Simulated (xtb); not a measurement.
# C2H10B2 (diborane 1,1-di Me) at GFN-FF

Aim: the energy change on altering one bond length of C2H10B2 (diborane 1,1-di Me) at GFN-FF, from 2 runs. 

The results are computed with xtb 6.7.1.

5 further runs of the same task are left out: 5 set aside as unsound or not needed.

## Step 1: The molecule

The species is C2H10B2 (14 atoms), meant as a singlet with charge 0. Geometry: relaxed at GFN2-xTB.

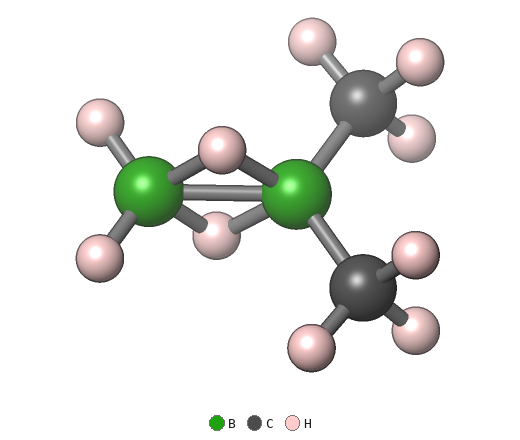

The structure, seen from a chosen angle (boron green, carbon dark grey, hydrogen pink).

## Step 2: Energy and forces at GFN-FF

Contents of coord:

```
$coord angs
     0.0156800    -0.0083300     0.0429900  B
    -0.8297400     0.4419400     1.3238700  C
     1.3700700    -0.8219000     0.2919200  C
    -0.7673400    -0.6269300    -0.8732400  H
    -0.5509400     0.3857900    -1.6460100  B
    -1.5467800     0.9820800    -1.8267800  H
     0.0730200     0.0576800    -2.5857600  H
     0.2055200     1.0207000    -0.8065700  H
    -0.2575100     1.1154700     1.9606900  H
    -1.0953600    -0.4105900     1.9477300  H
    -1.7547800     0.9529300     1.0663600  H
     1.1801200    -1.7585900     0.8140300  H
     2.0627300    -0.2621600     0.9187000  H
     1.8953200    -1.0680900    -0.6279500  H
$end
```

On the command line:

```bash
$ xtb coord --grad --gff > coord.out 2> xtb.err
```

Standard output:

```text
* xtb version 6.7.1
[...]
         ::                     SUMMARY                     ::
         :::::::::::::::::::::::::::::::::::::::::::::::::::::
         :: total energy              -1.497792203727 Eh    ::
         :: gradient norm              0.021266695584 Eh/a0 ::
         ::.................................................::
         :: bond energy               -1.573380804757 Eh    ::
         :: angle energy               0.025251654648 Eh    ::
         :: torsion energy             0.001573939762 Eh    ::
         :: repulsion energy           0.058911563221 Eh    ::
         :: electrostat energy        -0.004504808608 Eh    ::
         :: dispersion energy         -0.005564512772 Eh    ::
         :: HB energy                  0.000000000000 Eh    ::
         :: XB energy                  0.000000000000 Eh    ::
         :: bonded atm energy         -0.000079235221 Eh    ::
         :: external energy            0.000000000000 Eh    ::
         :: add. restraining           0.000000000000 Eh    ::
         :: total charge               0.000000000000 e     ::
[...]
molecular dipole:
                 x           y           z       tot (Debye)
 q only:        0.004      -0.002       0.010       0.029
           -------------------------------------------------
          | TOTAL ENERGY               -1.497792203727 Eh   |
          | GRADIENT NORM               0.021266695584 Eh/α |
           -------------------------------------------------
########################################################################
[WARNING] Runtime exception occurred
-1- gfnff_setup: Could not read topology file.
########################################################################
[...]
```

Standard error:

```text
normal termination of xtb
```

Run time: 0.027 s. Hardware: 1 thread of Intel Xeon Platinum 8259CL at 2.50GHz (Skylake/Cascade Lake), shared host.

## Step 3: The distorted shape, same level

Contents of start.xyz:

```xyz
14
C2H10B2
B     -0.18751     0.11372     0.00564
C     -1.03293     0.56399     1.28652
C      1.37007    -0.82190     0.29192
H     -0.97053    -0.50488    -0.91058
B     -0.75413     0.50784    -1.68336
H     -1.74997     1.10413    -1.86412
H     -0.13017     0.17973    -2.62310
H      0.00233     1.14275    -0.84392
H     -0.46070     1.23752     1.92334
H     -1.29855    -0.28854     1.91038
H     -1.95797     1.07498     1.02902
H      1.18012    -1.75859     0.81403
H      2.06273    -0.26216     0.91870
H      1.89532    -1.06809    -0.62795
```

On the command line:

```bash
$ xtb start.xyz --grad --gff -c 0 > out.txt 2> xtb.err
```

Standard output:

```text
* xtb version 6.7.1
[...]
         ::                     SUMMARY                     ::
         :::::::::::::::::::::::::::::::::::::::::::::::::::::
         :: total energy              -1.484972408430 Eh    ::
         :: gradient norm              0.059049492913 Eh/a0 ::
         ::.................................................::
         :: bond energy               -1.556018299953 Eh    ::
         :: angle energy               0.025143818094 Eh    ::
         :: torsion energy             0.001317945870 Eh    ::
         :: repulsion energy           0.054650408160 Eh    ::
         :: electrostat energy        -0.004563760920 Eh    ::
         :: dispersion energy         -0.005446260595 Eh    ::
         :: HB energy                  0.000000000000 Eh    ::
         :: XB energy                  0.000000000000 Eh    ::
         :: bonded atm energy         -0.000056259086 Eh    ::
         :: external energy            0.000000000000 Eh    ::
         :: add. restraining           0.000000000000 Eh    ::
         :: total charge               0.000000000000 e     ::
[...]
molecular dipole:
                 x           y           z       tot (Debye)
 q only:        0.000      -0.001       0.010       0.025
           -------------------------------------------------
          | TOTAL ENERGY               -1.484972408430 Eh   |
          | GRADIENT NORM               0.059049492913 Eh/α |
           -------------------------------------------------
########################################################################
[WARNING] Runtime exception occurred
-1- gfnff_setup: Could not read topology file.
########################################################################
[...]
```

Standard error:

```text
normal termination of xtb
```

Wall time 0.027 s (1 thread of Intel Xeon Platinum 8259CL at 2.50GHz (Skylake/Cascade Lake), shared host).

## Step 4: Results

Level: GFN-FF.

```
                                                         quantity          value
                      first shape: steric energy (arbitrary zero)    -1.49779 Eh
                 first shape: dipole moment (from atomic charges)         0.03 D
                                   first shape: dispersion energy  -14.61 kJ/mol
                            first shape: largest force on an atom     0.645 eV/Å
                  distorted shape: steric energy (arbitrary zero)    -1.48497 Eh
             distorted shape: dipole moment (from atomic charges)         0.03 D
                               distorted shape: dispersion energy  -14.30 kJ/mol
                        distorted shape: largest force on an atom     2.121 eV/Å
energy change with the B1–C3 bond stretched from 1.599 to 1.839 Å       0.349 eV
```

What this shows: With the B1–C3 bond stretched from 1.599 to 1.839 Å the energy rises by 0.35 eV (33.7 kJ/mol). The first shape isn't relaxed at this level, so the change isn't measured from a minimum. The largest force (first shape) is 0.64 eV/Å: the shape isn't a stationary point for this species at this level.
